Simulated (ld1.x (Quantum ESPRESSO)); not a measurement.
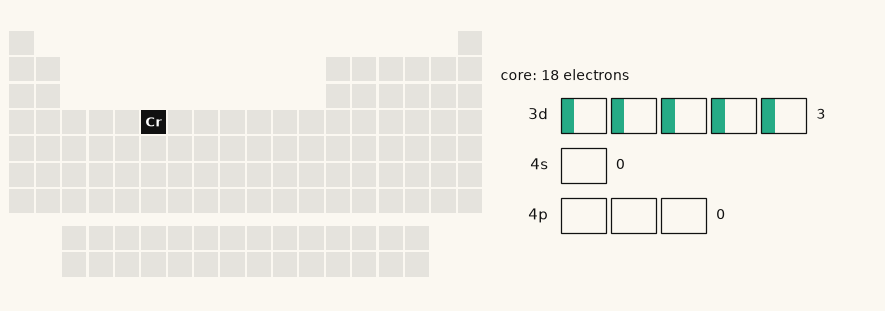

**Figure 1.** Left, the place of chromium in the periodic table; right, the valence shells of the reference configuration: a box for each of the 2l + 1 orbitals, shaded by the share of the shell that is filled, with the electron count at the right.

## Pseudopotential generation: Cr (part 1 of 2)

- system: chromium (Cr, Z = 24), core [Ar], reference valence 3d3 4s0 4p0 (an ion of charge +3), valence charge 6.
- method: TM potential, PBE, scalar-relativistic, made with ld1.x (Quantum ESPRESSO) 7.5

### The input
```
 &input
   title='Cr', zed=24., rel=1, dft='PBE', iswitch=3,
   config='[Ar] 3d3 4s0 4p0',
   nld=3, rlderiv=2.00, eminld=-5.0, emaxld=5.0, deld=0.02
 /
 &inputp
   pseudotype=2, tm=.true., lloc=-2, rcloc=1.60,
   nlcc=.true., new_core_ps=.true., rcore=0.55,
   file_pseudopw='Cr.UPF', file_wfcaegen='ae.wfc', file_wfcncgen='nc.wfc', file_beta='beta', file_chi='chi'
 /
3
4S  1  0   0.00   0.00  1.52  1.52  0.0
4P  2  1   0.00   0.00  1.85  1.85  0.0
3D  3  2   3.00   0.00  1.20  1.20  0.0
 &test
   configts(1)='3d3 4s0 4p0'
 /
```

### Input of the test run
```
 &input
   title='Cr', zed=24., rel=1, dft='PBE', iswitch=2,
   config='[Ar] 3d3 4s0 4p0'
 /
 &test
   file_pseudo='Cr.UPF', nconf=8,
   configts(1)='3d3 4s0 4p0',
   configts(2)='3d5 4s1 4p0',
   configts(3)='3d5 4s0 4p0',
   configts(4)='3d4 4s0 4p0',
   configts(5)='3d2 4s0 4p0',
   configts(6)='3d5.5 4s0.5 4p0',
   configts(7)='3d6 4s0 4p0',
   configts(8)='3d4 4s2 4p0'
 /
```

Command:
```bash
ld1.x < Cr.in > Cr.out
```

### Log
```
     Program LD1 v.7.5
     --------------------------- All-electron run ----------------------------

     Cr
     scalar relativistic calculation

     atomic number is 24.00
     dft =PBE   lsd =0 sic =0 latt =0  beta=0.20 tr2=1.0E-14
     Exchange-correlation= PBE
                           (   1   4   3   4   0   0   0)
     mesh =1183 r(mesh) =  99.18097 a.u. xmin = -7.00 dx = 0.01250
     1 Ry =  13.60569312 eV, c = 137.03599908

     n l     nl                  e(Ry)          e(Ha)          e(eV)
     1 0     1S 1( 2.00)      -435.1553      -217.5777     -5920.5897
     2 0     2S 1( 2.00)       -52.0102       -26.0051      -707.6343
     2 1     2P 1( 6.00)       -44.1806       -22.0903      -601.1072
     3 0     3S 1( 2.00)        -8.2842        -4.1421      -112.7127
     3 1     3P 1( 6.00)        -6.1549        -3.0775       -83.7420
     3 2     3D 1( 3.00)        -2.8753        -1.4377       -39.1208
     4 0     4S 1( 0.00)        -2.1308        -1.0654       -28.9915
     4 1     4P 1( 0.00)        -1.6650        -0.8325       -22.6541

     final scf error:  7.3E-15 reached in  20 iterations

     Etot =   -2097.111372 Ry,   -1048.555686 Ha,  -28532.653769 eV

     Ekin =    2118.531115 Ry,    1059.265558 Ha,   28824.084223 eV
     Encl =   -4944.291719 Ry,   -2472.145859 Ha,  -67270.515838 eV
     Eh   =     823.731487 Ry,     411.865743 Ha,   11207.437824 eV
     Exc  =     -95.082255 Ry,     -47.541127 Ha,   -1293.659979 eV

     normalization and overlap integrals

     s(1S/1S) =  1.000000  <r> =   0.0636  <r2> =    0.0054  r(max) =   0.0417
     s(2S/2S) =  1.000000  <r> =   0.2931  <r2> =    0.1015  r(max) =   0.2428
     s(2P/2P) =  1.000000  <r> =   0.2599  <r2> =    0.0831  r(max) =   0.1988
     s(3S/3S) =  1.000000  <r> =   0.8879  <r2> =    0.9074  r(max) =   0.7764
     s(3P/3P) =  1.000000  <r> =   0.9381  <r2> =    1.0318  r(max) =   0.7862
     s(3D/3D) =  1.000000  <r> =   1.1076  <r2> =    1.5322  r(max) =   0.7961
     s(4S/4S) =  1.000000  <r> =   2.4212  <r2> =    6.5953  r(max) =   2.1912
     s(4P/4P) =  1.000000  <r> =   2.7504  <r2> =    8.5421  r(max) =   2.4829

     ------------------------ End of All-electron run ------------------------

     --------------------- Generating NC pseudopotential ---------------------

      Generating local potential from pseudized AE potential:
      Matching radius rcloc =   1.6000
      Enforcing V''(0)=0 (lloc=-2)

      Local pseudo, rcloc= 1.603 Estimated cut-off energy=    12.07 Ry

      Computing core charge for nlcc:

       r > 0.55 : true rho core
      Core charge pseudized with two Bessel functions
      Integrated core pseudo-charge :  10.38

      Wfc   4S  rcut= 1.525  Using Troullier-Martins method

      Wfc   4P  rcut= 1.863  Using Troullier-Martins method

      Wfc   3D  rcut= 1.188  Using Troullier-Martins method

     ------------------- End of pseudopotential generation -------------------

     --------------------------- All-electron run ----------------------------

     Cr
     scalar relativistic calculation

     atomic number is 24.00
     dft =PBE   lsd =0 sic =0 latt =0  beta=0.20 tr2=1.0E-14
     Exchange-correlation= PBE
                           (   1   4   3   4   0   0   0)
     mesh =1183 r(mesh) =  99.18097 a.u. xmin = -7.00 dx = 0.01250
     1 Ry =  13.60569312 eV, c = 137.03599908

     n l     nl                  e(Ry)          e(Ha)          e(eV)
     1 0     1S 1( 2.00)      -435.1553      -217.5777     -5920.5897
     2 0     2S 1( 2.00)       -52.0102       -26.0051      -707.6343
     2 1     2P 1( 6.00)       -44.1806       -22.0903      -601.1072
     3 0     3S 1( 2.00)        -8.2842        -4.1421      -112.7127
     3 1     3P 1( 6.00)        -6.1549        -3.0775       -83.7420
     3 2     3D 1( 3.00)        -2.8753        -1.4377       -39.1208
     4 0     4S 1( 0.00)        -2.1308        -1.0654       -28.9915
     4 1     4P 1( 0.00)        -1.6650        -0.8325       -22.6541

     final scf error:  7.3E-15 reached in  20 iterations

     Etot =   -2097.111372 Ry,   -1048.555686 Ha,  -28532.653769 eV

     Ekin =    2118.531115 Ry,    1059.265558 Ha,   28824.084223 eV
     Encl =   -4944.291719 Ry,   -2472.145859 Ha,  -67270.515838 eV
     Eh   =     823.731487 Ry,     411.865743 Ha,   11207.437824 eV
     Exc  =     -95.082255 Ry,     -47.541127 Ha,   -1293.659979 eV

     normalization and overlap integrals

     s(1S/1S) =  1.000000  <r> =   0.0636  <r2> =    0.0054  r(max) =   0.0417
     s(2S/2S) =  1.000000  <r> =   0.2931  <r2> =    0.1015  r(max) =   0.2428
     s(2P/2P) =  1.000000  <r> =   0.2599  <r2> =    0.0831  r(max) =   0.1988
     s(3S/3S) =  1.000000  <r> =   0.8879  <r2> =    0.9074  r(max) =   0.7764
     s(3P/3P) =  1.000000  <r> =   0.9381  <r2> =    1.0318  r(max) =   0.7862
     s(3D/3D) =  1.000000  <r> =   1.1076  <r2> =    1.5322  r(max) =   0.7961
     s(4S/4S) =  1.000000  <r> =   2.4212  <r2> =    6.5953  r(max) =   2.1912
     s(4P/4P) =  1.000000  <r> =   2.7504  <r2> =    8.5421  r(max) =   2.4829

     ------------------------ End of All-electron run ------------------------

     Computing logarithmic derivative in   1.99514
     Computing logarithmic derivative in   1.99514
     Computing the partial wave expansion
     R is outside the sphere for l=    0 j= 0.00
     R is outside the sphere for l=    1 j= 0.00
     R is outside the sphere for l=    2 j= 0.00

     ---------------------- Testing the pseudopotential ----------------------

     Cr
     scalar relativistic calculation

     atomic number is 24.00   valence charge is  6.00
     dft =PBE   lsd =0 sic =0 latt =0  beta=0.20 tr2=1.0E-14
     mesh =1183 r(mesh) =  99.18097 xmin = -7.00 dx = 0.01250

     n l     nl             e AE (Ry)        e PS (Ry)    De AE-PS (Ry)
     3 2     3D   1( 3.00)       -2.87533       -2.87533        0.00000
     1 0     4S   1( 0.00)       -2.13084       -2.13082       -0.00001
     2 1     4P   1( 0.00)       -1.66504       -1.66504       -0.00001

     eps = 2.8E-16  iter =  4

     Etot =   -2097.111372 Ry,   -1048.555686 Ha,  -28532.653769 eV
     Etotps =   -35.357068 Ry,     -17.678534 Ha,    -481.057416 eV

     Ekin =      34.444678 Ry,      17.222339 Ha,     468.643723 eV
     Encl =     -30.416406 Ry,     -15.208203 Ha,    -413.836283 eV
     Ehrt =       7.409147 Ry,       3.704574 Ha,     100.806584 eV
     Ecxc =     -25.170478 Ry,     -12.585239 Ha,    -342.461799 eV
     (Ecc =     -19.554550 Ry,      -9.777275 Ha,    -266.053200 eV)
     Epseu=     -21.624010 Ry,     -10.812005 Ha,    -294.209641 eV

     ---------------------- End of pseudopotential test ----------------------
```

### Output of the test run (extracts)
```
     ---------------------- Testing the pseudopotential ----------------------

     Cr
     scalar relativistic calculation

     atomic number is 24.00   valence charge is  6.00
     dft =PBE   lsd =0 sic =0 latt =0  beta=0.20 tr2=1.0E-14
     mesh =1183 r(mesh) =  99.18097 xmin = -7.00 dx = 0.01250

     n l     nl             e AE (Ry)        e PS (Ry)    De AE-PS (Ry)
     3 2     3D   1( 3.00)       -2.87533       -2.87533        0.00000
     1 0     4S   1( 0.00)       -2.13084       -2.13082       -0.00001
     2 1     4P   1( 0.00)       -1.66504       -1.66504       -0.00001

     eps = 3.7E-17  iter =  4

     Etot =   -2097.111372 Ry,   -1048.555686 Ha,  -28532.653769 eV
     Etotps =   -35.357068 Ry,     -17.678534 Ha,    -481.057416 eV

     Ekin =      34.444678 Ry,      17.222339 Ha,     468.643722 eV
     Encl =     -30.416406 Ry,     -15.208203 Ha,    -413.836282 eV
     Ehrt =       7.409147 Ry,       3.704574 Ha,     100.806584 eV
     Ecxc =     -25.170478 Ry,     -12.585239 Ha,    -342.461799 eV
     (Ecc =     -19.554550 Ry,      -9.777275 Ha,    -266.053200 eV)
     Epseu=     -21.624010 Ry,     -10.812005 Ha,    -294.209641 eV

     ---------------------- End of pseudopotential test ----------------------

     ---------------------- Testing the pseudopotential ----------------------

     Cr
     scalar relativistic calculation

     atomic number is 24.00   valence charge is  6.00
     dft =PBE   lsd =0 sic =0 latt =0  beta=0.20 tr2=1.0E-14
     mesh =1183 r(mesh) =  99.18097 xmin = -7.00 dx = 0.01250

     n l     nl             e AE (Ry)        e PS (Ry)    De AE-PS (Ry)
     3 2     3D   1( 5.00)       -0.21409       -0.19289       -0.02120  !
     1 0     4S   1( 1.00)       -0.29450       -0.32085        0.02634  !
     2 1     4P   1( 0.00)       -0.07265       -0.08331        0.01065  !

     eps = 8.2E-15  iter = 17

     Etot =   -2101.058399 Ry,   -1050.529200 Ha,  -28586.355814 eV
     Etotps =   -39.262804 Ry,     -19.631402 Ha,    -534.197662 eV
     dEtot_ae =      -3.947027 Ry
     dEtot_ps =      -3.905736 Ry,   Delta E=      -0.041291 Ry

     Ekin =      41.889640 Ry,      20.944820 Ha,     569.937583 eV
     Encl =     -47.703671 Ry,     -23.851835 Ha,    -649.041502 eV
     Ehrt =      19.012587 Ry,       9.506294 Ha,     258.679428 eV
     Ecxc =     -27.478117 Ry,     -13.739059 Ha,    -373.858831 eV
     (Ecc =     -19.554550 Ry,      -9.777275 Ha,    -266.053200 eV)
     Epseu=     -24.983243 Ry,     -12.491622 Ha,    -339.914339 eV

     ---------------------- End of pseudopotential test ----------------------

     ---------------------- Testing the pseudopotential ----------------------

     Cr
     scalar relativistic calculation

     atomic number is 24.00   valence charge is  6.00
     dft =PBE   lsd =0 sic =0 latt =0  beta=0.20 tr2=1.0E-14
     mesh =1183 r(mesh) =  99.18097 xmin = -7.00 dx = 0.01250

     n l     nl             e AE (Ry)        e PS (Ry)    De AE-PS (Ry)
     3 2     3D   1( 5.00)       -0.72577       -0.69381       -0.03196  !
     1 0     4S   1( 0.00)       -0.73147       -0.76597        0.03450  !
     2 1     4P   1( 0.00)       -0.44104       -0.46372        0.02268  !

     eps = 1.5E-15  iter = 12

     Etot =   -2100.551196 Ry,   -1050.275598 Ha,  -28579.454958 eV
     Etotps =   -38.724453 Ry,     -19.362227 Ha,    -526.873031 eV
     dEtot_ae =      -3.439824 Ry
     dEtot_ps =      -3.367386 Ry,   Delta E=      -0.072438 Ry

     Ekin =      42.901379 Ry,      21.450689 Ha,     583.702990 eV
     Encl =     -44.695995 Ry,     -22.347997 Ha,    -608.119989 eV
     Ehrt =      16.191650 Ry,       8.095825 Ha,     220.298618 eV
     Ecxc =     -27.294561 Ry,     -13.647280 Ha,    -371.361420 eV
     (Ecc =     -19.554550 Ry,      -9.777275 Ha,    -266.053200 eV)
     Epseu=     -25.826926 Ry,     -12.913463 Ha,    -351.393230 eV

     ---------------------- End of pseudopotential test ----------------------

     ---------------------- Testing the pseudopotential ----------------------

     Cr
     scalar relativistic calculation

     atomic number is 24.00   valence charge is  6.00
     dft =PBE   lsd =0 sic =0 latt =0  beta=0.20 tr2=1.0E-14
     mesh =1183 r(mesh) =  99.18097 xmin = -7.00 dx = 0.01250

     n l     nl             e AE (Ry)        e PS (Ry)    De AE-PS (Ry)
     3 2     3D   1( 4.00)       -1.67988       -1.63316       -0.04672  !
     1 0     4S   1( 0.00)       -1.37009       -1.38414        0.01405  !
     2 1     4P   1( 0.00)       -0.98872       -0.99940        0.01068  !

     eps = 8.8E-15  iter =  9

     Etot =   -2099.371357 Ry,   -1049.685678 Ha,  -28563.402430 eV
     Etotps =   -37.588062 Ry,     -18.794031 Ha,    -511.411633 eV
     dEtot_ae =      -2.259985 Ry
     dEtot_ps =      -2.230994 Ry,   Delta E=      -0.028991 Ry

     Ekin =      40.140673 Ry,      20.070337 Ha,     546.141682 eV
     Encl =     -38.469790 Ry,     -19.234895 Ha,    -523.408152 eV
     Ehrt =      11.862884 Ry,       5.931442 Ha,     161.402756 eV
     Ecxc =     -26.452050 Ry,     -13.226025 Ha,    -359.898474 eV
     (Ecc =     -19.554550 Ry,      -9.777275 Ha,    -266.053200 eV)
     Epseu=     -24.669779 Ry,     -12.334890 Ha,    -335.649446 eV

     ---------------------- End of pseudopotential test ----------------------

     ---------------------- Testing the pseudopotential ----------------------

     Cr
     scalar relativistic calculation

     atomic number is 24.00   valence charge is  6.00
     dft =PBE   lsd =0 sic =0 latt =0  beta=0.20 tr2=1.0E-14
     mesh =1183 r(mesh) =  99.18097 xmin = -7.00 dx = 0.01250

     n l     nl             e AE (Ry)        e PS (Ry)    De AE-PS (Ry)
     3 2     3D   1( 2.00)       -4.26285       -4.37153        0.10868  !
     1 0     4S   1( 0.00)       -2.99021       -3.41260        0.42239  !
     2 1     4P   1( 0.00)       -2.44832       -2.49371        0.04539  !

     eps = 5.6E-19  iter =  7

     Etot =   -2093.556959 Ry,   -1046.778479 Ha,  -28484.293517 eV
     Etotps =   -31.752688 Ry,     -15.876344 Ha,    -432.017333 eV
     dEtot_ae =       3.554413 Ry
     dEtot_ps =       3.604380 Ry,   Delta E=      -0.049967 Ry

     Ekin =      25.691484 Ry,      12.845742 Ha,     349.550446 eV
     Encl =     -21.060246 Ry,     -10.530123 Ha,    -286.539237 eV
     Ehrt =       3.572790 Ry,       1.786395 Ha,      48.610284 eV
     Ecxc =     -23.527304 Ry,     -11.763652 Ha,    -320.105277 eV
     (Ecc =     -19.554550 Ry,      -9.777275 Ha,    -266.053200 eV)
     Epseu=     -16.429413 Ry,      -8.214706 Ha,    -223.533547 eV

     ---------------------- End of pseudopotential test ----------------------
```

(Continued in part 2.) Outcome of the run: generated.

Run time: the run behind this took 1.4 s (wall time) on one thread (processor not recorded).
